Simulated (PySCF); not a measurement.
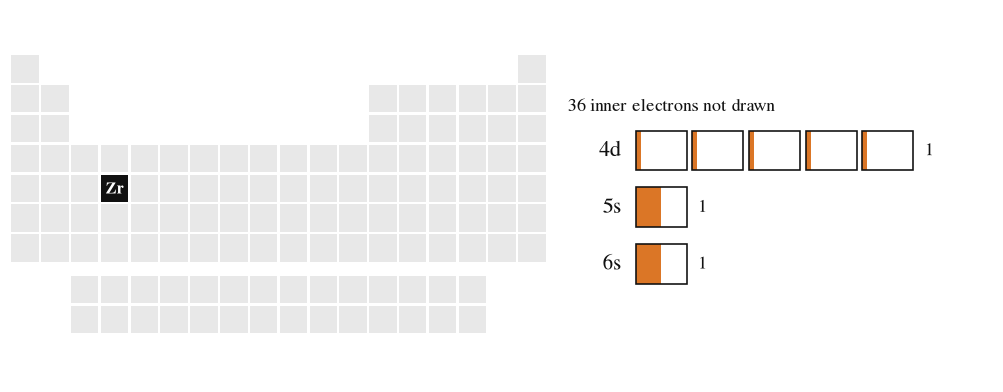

Left, the place of zirconium in the periodic table; right, the outer shells of the nominal configuration: a box for each of the 2l + 1 orbitals, shaded by the share of the shell that is filled, with the electron count at the right.

## Zr⁺: atomic calculation

- system: Zr⁺, configuration 1s2 2s2 2p6 3s2 3p6 3d10 4s2 4p6 4d1 5s1 6s1, multiplicity 4.
- method: unrestricted M06-L, def2-QZVPPD with ECP28, scalar-relativistic core potential (PySCF)

Outcome:

- outcome: not converged
- total energy (valence electrons, under a core potential): −46.236029 hartree
- ⟨S²⟩: 3.819
- ⟨L²⟩: 7.64
- SCF iterations: 170
- hardware: 1 CPU thread, shared host
- CPU time: 57 s (integrals apart)

What went wrong:

The run did not meet its convergence test in 170 iterations, so its last values are not results. This is not the ground configuration of the species. ⟨L²⟩ departs from that of the intended term, so the determinant mixes terms. Caveats: populations left the configuration by 0.55 electrons.

The input:
```python
from pyscf import gto, scf, dft, mp, cc
mol = gto.M(atom="Zr 0 0 0", charge=1, spin=3, symmetry="D2h",
            basis="def2-QZVPPD",
            ecp="def2-QZVPPD")
mf = dft.UKS(mol, xc="M06L")
mf.irrep_nelec = {'Ag': (3, 1), 'B1g': (1, 0), 'B1u': (1, 1), 'B2u': (1, 1), 'B3u': (1, 1)}
mf.kernel()
```

The script is an equivalent of what the driver set up; the driver started from orbitals of its own, so the log can be shorter than this script's would be, and it computed the properties (radii, ⟨L²⟩, response) afterwards. It held the occupations shell by shell, which the script's counts by irreducible representation don't always enforce.

The program's output (extracts):
```
damping factor = 0
level_shift factor = 0
DIIS = <class 'pyscf.scf.diis.CDIIS'>
diis_start_cycle = 1
diis_space = 10
diis_damp = 0
SCF conv_tol = 1e-09
SCF conv_tol_grad = None
number electrons alpha = 7  beta = 4
XC functionals = M06L
    Y. Zhao and D. G. Truhlar.,  J. Chem. Phys. 125, 194101 (2006)
    Y. Zhao and D. G. Truhlar.,  J. Chem. Phys. 125, 194101 (2006)
    Y. Zhao and D. G. Truhlar.,  Theor. Chem. Acc. 120, 215 (2008)
cycle= 1 E= -46.3076582130138  delta_E= -0.00553  |g|= 0.0228  |ddm|= 3.76
cycle= 2 E= -46.3073865099662  delta_E= 0.000272  |g|= 0.0183  |ddm|= 1.79
cycle= 3 E= -46.3083474270613  delta_E= -0.000961  |g|= 0.0131  |ddm|= 1.17
cycle= 4 E= -46.3083472406907  delta_E= 1.86e-07  |g|= 0.0145  |ddm|= 0.256
cycle= 5 E= -46.3084093283083  delta_E= -6.21e-05  |g|= 0.0101  |ddm|= 0.0525
cycle= 6 E= -46.3084413090906  delta_E= -3.2e-05  |g|= 0.00605  |ddm|= 0.0451
cycle= 7 E= -46.3084700897748  delta_E= -2.88e-05  |g|= 0.0187  |ddm|= 0.0973
cycle= 8 E= -46.3084747763769  delta_E= -4.69e-06  |g|= 0.0172  |ddm|= 0.00149
cycle= 9 E= -46.3084745726213  delta_E= 2.04e-07  |g|= 0.014  |ddm|= 0.00448
cycle= 10 E= -46.3084728658229  delta_E= 1.71e-06  |g|= 0.019  |ddm|= 0.00828
[... 86 cycles left out ...]
cycle= 47 E= -46.425353536136  delta_E= 0.00686  |g|= 0.154  |ddm|= 3.35
cycle= 48 E= -46.4297930199235  delta_E= -0.00444  |g|= 0.147  |ddm|= 3.11
cycle= 49 E= -46.4282918351298  delta_E= 0.0015  |g|= 0.161  |ddm|= 3.39
cycle= 50 E= -46.4363733710517  delta_E= -0.00808  |g|= 0.147  |ddm|= 3.28
cycle= 51 E= -46.4312708993484  delta_E= 0.0051  |g|= 0.149  |ddm|= 3.45
cycle= 52 E= -46.4350148591164  delta_E= -0.00374  |g|= 0.148  |ddm|= 3.48
cycle= 53 E= -46.4295637060191  delta_E= 0.00545  |g|= 0.149  |ddm|= 3.45
cycle= 54 E= -46.4342662286087  delta_E= -0.0047  |g|= 0.147  |ddm|= 3.42
cycle= 55 E= -46.4286917990059  delta_E= 0.00557  |g|= 0.15  |ddm|= 3.42
cycle= 56 E= -46.4330034528153  delta_
```
